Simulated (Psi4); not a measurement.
## Property calculation, with input and output: C₃H₇N

System: C₃H₇N, SMILES NC1CC1.
Method: MN15/cc-pVDZ, RKS (Psi4 1.11).

The geometry comes from this level: PBE0-D4/def2-TZVP.

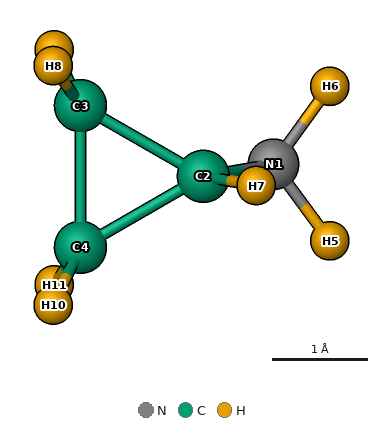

**Figure 1.** The structure as given in the input (ball-and-stick view, seen at a tilt; atoms are numbered from 1 in the order of the input).

Input file (c3h7n.inp)
```
memory 1.6 GB

molecule system {
  0 1
  N     -1.141310     0.922600    -0.439310
  C      0.163770     0.489760    -0.037670
  C      0.230400    -0.635790     0.944540
  C      0.595180    -0.868230    -0.491310
  H     -1.116440     1.351080    -1.356220
  H     -1.514170     1.604590     0.209390
  H      0.954840     1.235920     0.042510
  H      1.020850    -0.627310     1.684370
  H     -0.717670    -1.033510     1.283450
  H      1.637360    -1.020160    -0.742340
  H     -0.112810    -1.418930    -1.097410
  units angstrom
  symmetry c1
}

set puream true
set scf_type pk
set dft_radial_points 99
set dft_spherical_points 590

E, wfn = energy('mn15/cc-pVDZ', return_wfn=True)
oeprop(wfn, 'DIPOLE', 'QUADRUPOLE', 'MULLIKEN_CHARGES', 'LOWDIN_CHARGES')
```

Machine: 1 thread of Intel Xeon @ 2.70GHz, 189 GiB of memory available, shared host.

Command:
```bash
psi4 -n 1 c3h7n.inp c3h7n.out
```

Output
```
Psi4 1.11 release

   => Loading Basis Set <=

    Name: CC-PVDZ
    Role: ORBITAL
    Keyword: BASIS

         ---------------------------------------------------------
                                   SCF
                              RKS Reference
                        1 Threads,   1525 MiB Core
         ---------------------------------------------------------

  ==> Geometry <==

    Molecular point group: c1
    Full point group: C1

    Geometry (in Angstrom), charge = 0, multiplicity = 1:

       Center              X                  Y                   Z               Mass
    ------------   -----------------  -----------------  -----------------  -----------------
         N           -1.071968106580     0.907869099926    -0.419312144985    14.003074004430
         C            0.233111893420     0.475029099926    -0.017672144985    12.000000000000
         C            0.299741893420    -0.650520900074     0.964537855015    12.000000000000
         C            0.664521893420    -0.882960900074    -0.471312144985    12.000000000000
         H           -1.047098106580     1.336349099926    -1.336222144985     1.007825032230
         H           -1.444828106580     1.589859099926     0.229387855015     1.007825032230
         H            1.024181893420     1.221189099926     0.062507855015     1.007825032230
         H            1.090191893420    -0.642040900074     1.704367855015     1.007825032230
         H           -0.648328106580    -1.048240900074     1.303447855015     1.007825032230
         H            1.706701893420    -1.034890900074    -0.722342144985     1.007825032230
         H           -0.043468106580    -1.433660900074    -1.077412144985     1.007825032230

  Running in c1 symmetry.

  Rotational constants: A =      0.55177  B =      0.22644  C =      0.19538 [cm^-1]
  Rotational constants: A =  16541.63584  B =   6788.37745  C =   5857.41310 [MHz]
  Nuclear repulsion =  125.756685604210631

  Charge       = 0
  Multiplicity = 1
  Electrons    = 32
  Nalpha       = 16
  Nbeta        = 16

  ==> Algorithm <==

  SCF Algorithm Type is PK.
  DIIS enabled.
  MOM disabled.
  Fractional occupation disabled.
  Guess Type is SAD.
  Energy threshold   = 1.00e-06
  Density threshold  = 1.00e-06
  Integral threshold = 1.00e-12

  ==> Primary Basis <==

  Basis Set: CC-PVDZ
    Blend: CC-PVDZ
    Number of shells: 45
    Number of basis functions: 91
    Number of Cartesian functions: 95
    Spherical Harmonics?: true
    Max angular momentum: 2

  ==> DFT Potential <==

   => LibXC <=

    Version 7.1.2

   => Composite Functional: MN15 <=

   MN15 Hybrid Meta-GGA Exchange-Correlation Functional

    Deriv               =              1
    GGA                 =           TRUE
    Meta                =           TRUE

    Exchange Hybrid     =           TRUE
    MP2 Hybrid          =          FALSE

   => Exchange Functionals <=

    1.0000   XC_HYB_MGGA_X_MN15

   => Exact (HF) Exchange <=

    0.4400               HF

   => Correlation Functionals <=

    1.0000   XC_MGGA_C_MN15

   => LibXC Density Thresholds  <==

    XC_MGGA_C_MN15:  1.00E-15
    XC_HYB_MGGA_X_MN15:  1.00E-15

   => Molecular Quadrature <=

    Radial Scheme          =       TREUTLER
    Pruning Scheme         =           NONE
    Nuclear Scheme         =       TREUTLER

    Blocking Scheme        =         OCTREE
    BS radius alpha        =              1
    Pruning alpha          =              1
    Radial Points          =             99
    Spherical Points       =            590
    Total Points           =         602409
    Total Blocks           =           4263
    Max Points             =            256
    Max Functions          =             91
    Weights Tolerance      =       1.00E-15

  ==> Integral Setup <==

  Using in-core PK algorithm.
   Calculation information:
      Number of atoms:                  11
      Number of AO shells:              45
      Number of primitives:            123
      Number of atomic orbitals:        95
      Number of basis functions:        91

      Integral cutoff                 1.00e-12
      Number of threads:                 1

  Performing in-core PK
  Using 17526782 doubles for integral storage.
  We computed 535094 shell quartets total.
  Whereas there are 536130 unique shell quartets.

  ==> DiskJK: Disk-Based J/K Matrices <==

    J tasked:                  Yes
    K tasked:                  Yes
    wK tasked:                  No
    Memory [MiB]:              523
    Schwarz Cutoff:          1E-12

  Cached 16.7% of DFT collocation blocks in 0.600 [GiB].

  Minimum eigenvalue in the overlap matrix is 3.1370402678E-03.
  Reciprocal condition number of the overlap matrix is 5.2656644025E-04.
    Using symmetric orthogonalization.

  ==> Pre-Iterations <==

  SCF Guess: Superposition of Atomic Densities via on-the-fly atomic UHF (no occupation information).

   -------------------------
    Irrep   Nso     Nmo
   -------------------------
     A         91      91
   -------------------------
    Total      91      91
   -------------------------

  ==> Iterations <==

                        Total Energy        Delta E     RMS |[F,P]|

   @RKS iter SAD:  -172.73275379824696   -1.72733e+02   0.00000e+00
   @RKS iter   1:  -172.71202570646054    2.07281e-02   8.50343e-03 ADIIS/DIIS
   @RKS iter   2:  -172.68688278755485    2.51429e-02   9.11076e-03 ADIIS/DIIS
   @RKS iter   3:  -173.02347905942329   -3.36596e-01   4.18217e-04 ADIIS/DIIS
   @RKS iter   4:  -173.02396069109236   -4.81632e-04   2.31532e-04 ADIIS/DIIS
   @RKS iter   5:  -173.02416119902838   -2.00508e-04   5.12117e-05 DIIS
   @RKS iter   6:  -173.02417164279589   -1.04438e-05   8.60898e-06 DIIS
   @RKS iter   7:  -173.02417190935850   -2.66563e-07   2.22752e-06 DIIS
   @RKS iter   8:  -173.02417192812794   -1.87694e-08   1.00894e-06 DIIS
   @RKS iter   9:  -173.02417193203658   -3.90864e-09   1.15885e-07 DIIS
  Energy and wave function converged.

  ==> Post-Iterations <==

   Electrons on quadrature grid:
      Ntotal   =   31.9999978679 ; deviation = -2.132e-06

    Orbital Energies [Eh]
    ---------------------

    Doubly Occupied:

       1A    -14.081378     2A    -10.073283     3A    -10.041957
       4A    -10.041684     5A     -0.939945     6A     -0.850438
       7A     -0.633745     8A     -0.610747     9A     -0.544129
      10A     -0.509253    11A     -0.494658    12A     -0.423912
      13A     -0.390713    14A     -0.341244    15A     -0.316142
      16A     -0.273316

    Virtual:

      17A      0.111082    18A      0.139982    19A      0.143261
      20A      0.160790    21A      0.179090    22A      0.189590
      23A      0.204557    24A      0.239267    25A      0.281885
      26A      0.292130    27A      0.322805    28A      0.437728
      29A      0.488446    30A      0.504742    31A      0.530726
      32A      0.553551    33A      0.589514    34A      0.602547
      35A      0.612434    36A      0.635539    37A      0.677461
      38A      0.687851    39A      0.702344    40A      0.709344
      41A      0.724648    42A      0.734410    43A      0.789147
      44A      0.818701    45A      0.866065    46A      0.926254
      47A      1.009250    48A      1.159899    49A      1.167399
      50A      1.200276    51A      1.216400    52A      1.226654
      53A      1.311980    54A      1.362996    55A      1.458589
      56A      1.470623    57A      1.478609    58A      1.518201
      59A      1.527423    60A      1.578469    61A      1.594334
      62A      1.621499    63A      1.642164    64A      1.708421
      65A      1.716145    66A      1.769619    67A      1.773831
      68A      1.784977    69A      1.795990    70A      1.919918
      71A      1.930962    72A      1.937771    73A      2.010988
      74A      2.036829    75A      2.067916    76A      2.119467
      77A      2.135675    78A      2.202988    79A      2.241837
      80A      2.279744    81A      2.313524    82A      2.383728
      83A      2.452405    84A      2.515502    85A      2.529658
      86A      2.611926    87A      2.617748    88A      2.757635
      89A      2.757637    90A      2.869428    91A      3.006393

    Final Occupation by Irrep:
              A
    DOCC [    16 ]
    NA   [    16 ]
    NB   [    16 ]

  @RKS Final Energy:  -173.02417193203658

   => Energetics <=

    Nuclear Repulsion Energy =            125.7566856042106309
    One-Electron Energy =                -481.4319978020034227
    Two-Electron Energy =                 197.4180484525594181
    DFT Exchange-Correlation Energy =     -14.7669081868032119
    Empirical Dispersion Energy =           0.0000000000000000
    VV10 Nonlocal Energy =                  0.0000000000000000
    Total Energy =                       -173.0241719320365803

Computation Completed

Properties will be evaluated at   0.000000,   0.000000,   0.000000 [a0]

Properties computed using the SCF density matrix

 Multipole Moments:

 ------------------------------------------------------------------------------------
     Multipole            Electronic (a.u.)      Nuclear  (a.u.)        Total (a.u.)
 ------------------------------------------------------------------------------------

 L = 1.  Multiply by 2.5417464519 to convert [e a0] to [Debye]
 Dipole X            :         -0.4622696            0.6006128            0.1383432
 Dipole Y            :          0.4851261           -0.0133581            0.4717680
 Dipole Z            :         -0.1959584            0.1547144           -0.0412440
 Magnitude           :                                                    0.4933609

 ------------------------------------------------------------------------------------

	total time  =         59 seconds =       0.98 minutes

Properties will be evaluated at   0.000000,   0.000000,   0.000000 [a0]
OEProp: No title given, name of density matrix used for the following properties is 'SCF density'

 Multipole Moments:

 ------------------------------------------------------------------------------------
     Multipole            Electronic (a.u.)      Nuclear  (a.u.)        Total (a.u.)
 ------------------------------------------------------------------------------------

 L = 1.  Multiply by 2.5417464519 to convert [e a0] to [Debye]
 Dipole X            :         -0.4622696            0.6006128            0.1383432
 Dipole Y            :          0.4851261           -0.0133581            0.4717680
 Dipole Z            :         -0.1959584            0.1547144           -0.0412440
 Magnitude           :                                                    0.4933609

 L = 2.  Multiply by 1.3450342976 to convert [e a0^2] to [Debye ang]
 Quadrupole XX       :        -91.7421831           72.5459083          -19.1962748
 Quadrupole XY       :         52.6283474          -53.5958486           -0.9675012
 Quadrupole XZ       :        -14.0960775           14.0556531           -0.0404244
 Quadrupole YY       :       -106.2349873           88.4998295          -17.7351578
 Quadrupole YZ       :         19.2698081          -19.6265249           -0.3567168
 Quadrupole ZZ       :        -76.4951412           58.1222936          -18.3728477
 Traceless XX        :         -0.2514125           -0.5101021           -0.7615147
 Traceless YY        :        -14.7442168           15.4438190            0.6996023
 Traceless ZZ        :         14.9956293          -14.9337169            0.0619124

 ------------------------------------------------------------------------------------
  Mulliken Charges: (a.u.)
   Center  Symbol    Alpha    Beta     Spin     Total
       1     N     3.56720  3.56720  0.00000 -0.13441
       2     C     3.04095  3.04095  0.00000 -0.08189
       3     C     2.98724  2.98724  0.00000  0.02552
       4     C     2.98725  2.98725  0.00000  0.02551
       5     H     0.46197  0.46197  0.00000  0.07606
       6     H     0.46197  0.46197  0.00000  0.07606
       7     H     0.51266  0.51266  0.00000 -0.02533
       8     H     0.49573  0.49573  0.00000  0.00855
       9     H     0.49465  0.49465  0.00000  0.01070
      10     H     0.49573  0.49573  0.00000  0.00855
      11     H     0.49465  0.49465  0.00000  0.01070

   Total alpha = 16.00000, Total beta = 16.00000, Total charge = -0.00000

  Lowdin Charges: (a.u.)
   Center  Symbol    Alpha    Beta     Spin     Total
       1     N     3.50836  3.50836  0.00000 -0.01672
       2     C     3.03204  3.03204  0.00000 -0.06409
       3     C     3.01993  3.01993  0.00000 -0.03987
       4     C     3.01993  3.01993  0.00000 -0.03987
       5     H     0.48076  0.48076  0.00000  0.03847
       6     H     0.48076  0.48076  0.00000  0.03847
       7     H     0.49920  0.49920  0.00000  0.00161
       8     H     0.49052  0.49052  0.00000  0.01897
       9     H     0.48899  0.48899  0.00000  0.02202
      10     H     0.49052  0.49052  0.00000  0.01897
      11     H     0.48899  0.48899  0.00000  0.02202

  Total alpha = 16.00000, Total beta = 16.00000, Total charge = -0.00000

    Psi4 run time: 0:00:59.40
```

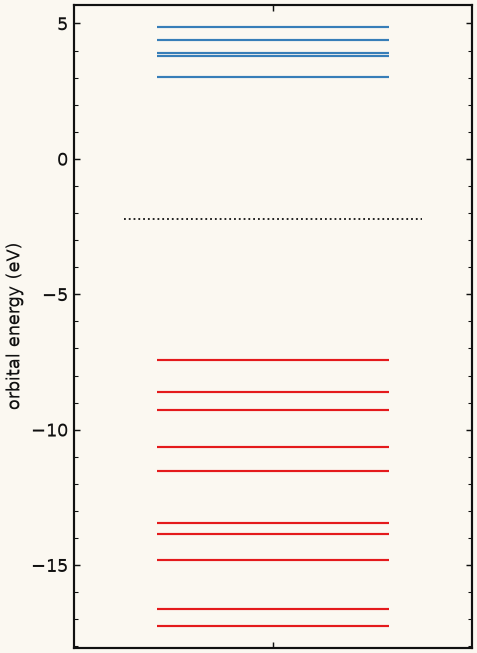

**Figure 2.** Orbital energies near the frontier; the dotted line parts filled from empty levels, and levels within 0.02 eV of each other stand side by side. Highest filled −7.44 eV, lowest empty 3.02 eV, 10.46 eV apart.

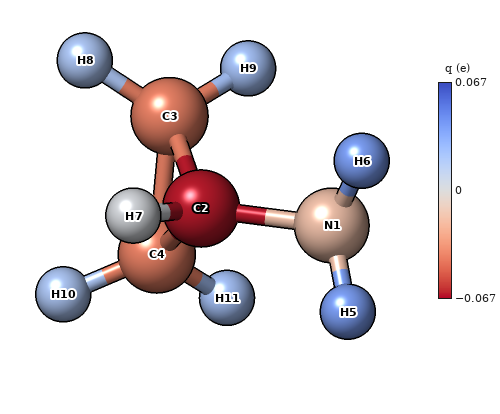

**Figure 3.** Löwdin charges, as the colour of each atom (ball-and-stick view, seen at a tilt; atoms are numbered from 1 in the order of the input). By element: N −0.02, C −0.06 to −0.04 and H 0.00 to +0.04 e.

Key numbers

| quantity | value |
| --- | --- |
| outcome | converged |
| total energy | −173.024172 hartree |
| basis functions | 91 |
| HOMO | −7.44 eV |
| LUMO | 3.02 eV |
| dipole moment | 1.25 D |
| wall time | 61 s |
| peak memory | 1 GiB |
